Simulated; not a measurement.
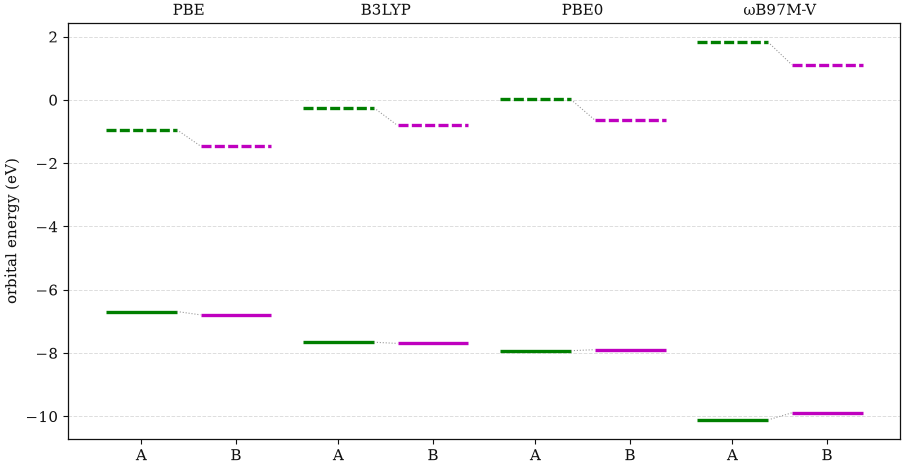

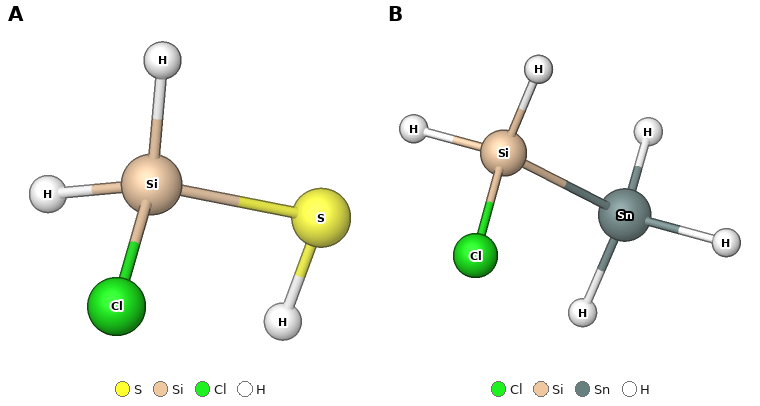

One change: A, SiH₃SCl (SMILES S[SiH2]Cl), becomes B, SnSiH₅Cl (SMILES Cl[SiH2][SnH3]). SH on Si is replaced by SnH₃. HOMO (solid) and LUMO (dashed) computed in def2-TZVPP at PBE0-D4/def2-TZVP geometries, both minima by their frequencies, gas phase. Empty levels above zero depend strongly on the basis.

**What does the change do to HOMO and LUMO?**

PBE: the HOMO falls by 0.11 eV, the LUMO falls by 0.52 eV, and the separation goes from 5.75 to 5.33 eV. B3LYP: the HOMO falls by 0.04 eV, the LUMO falls by 0.56 eV, and the separation goes from 7.41 to 6.89 eV. PBE0: the HOMO rises by 0.03 eV, the LUMO falls by 0.64 eV, and the separation goes from 7.94 to 7.26 eV. ωB97M-V: the HOMO rises by 0.22 eV, the LUMO falls by 0.71 eV, and the separation goes from 11.94 to 11.01 eV.

**Do the functionals agree on the effect?**

Not on every direction; the HOMO shift lies between −0.11 and 0.22 eV and the LUMO shift between −0.71 and −0.52 eV, while the separations themselves differ by up to 6.2 eV between functionals.

Note: core potentials past krypton; spin-orbit coupling is left out, and with Sn it can shift these values.
